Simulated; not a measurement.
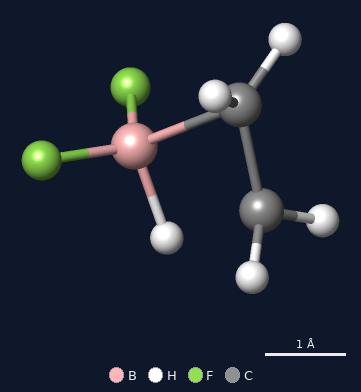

C2H5BF2, before the constrained relaxation. A ball-and-stick model, seen at a tilt.

The reaction that was planned forms B1–C5, H2–C6 and breaks B1–H2 (atoms numbered from 1 in input order).

These are results of RKS PBE0-D4/def2-SVP, not measurements.

Input file:
```yaml
crystal:
  periodic: [false, false, false]
  atoms:
    - {symbol: B, position_ang: [-0.649400, 0.339200, -0.701700]}
    - {symbol: H, position_ang: [-1.287700, -0.463300, 0.042600]}
    - {symbol: F, position_ang: [-0.647900, -0.204900, -1.945900]}
    - {symbol: F, position_ang: [-1.230000, 1.558200, -0.547600]}
    - {symbol: C, position_ang: [0.957000, 0.272200, 0.050900]}
    - {symbol: C, position_ang: [0.057700, -0.589800, 0.774200]}
    - {symbol: H, position_ang: [1.701400, -0.183200, -0.579200]}
    - {symbol: H, position_ang: [1.246400, 1.202100, 0.508800]}
    - {symbol: H, position_ang: [0.155600, -1.659700, 0.656500]}
    - {symbol: H, position_ang: [-0.303300, -0.270800, 1.741200]}
basis:
  gaussian: {orbitals: def2-SVP}
hamiltonian: {xc: pbe0, dispersion: d4}
relax: {f_tol: 0.08, max_steps: 120, escape_saddle: false, constraints: [{distance: [0, 4]}, {distance: [1, 5]}, {distance: [0, 1]}]}
```

Predict the outcome.

The optimiser took 4 steps. The largest move after the best rigid fit is that of H9, 0.051 Å. Largest moves by element: H 0.051 Å, F 0.038 Å, B 0.029 Å, C 0.029 Å. Some distances before and after: C6–H10 1.080 → 1.096 Å, C5–H7 1.076 → 1.092 Å, C5–C6 1.440 → 1.429 Å, B1–F3 1.358 → 1.364 Å. Bond angles that change, for instance: H7–C5–H8 115.4° → 117.6°, B1–C5–H7 113.2° → 111.2°.

The structure at the end:

```xyz
10

B    -0.6245    0.3351   -0.6864
H    -1.2799   -0.4619    0.0488
F    -0.6489   -0.2366   -1.9243
F    -1.2344    1.5433   -0.5174
C     0.9840    0.2736    0.0621
C     0.0753   -0.5767    0.7641
H     1.7129   -0.1872   -0.6074
H     1.2462    1.2341    0.5101
H     0.1153   -1.6632    0.6249
H    -0.3461   -0.2604    1.7252
```

After the run, drawn alike:

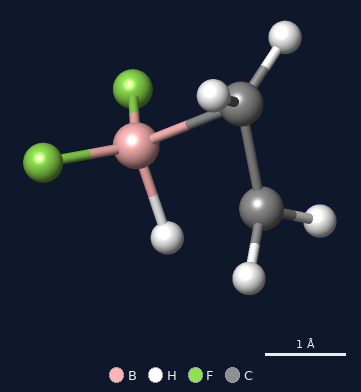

The PBE0-D4/def2-SVP run behind this (10 atoms in its input) took 6 s of wall time on 4 threads (processor not recorded). The program was a development build.
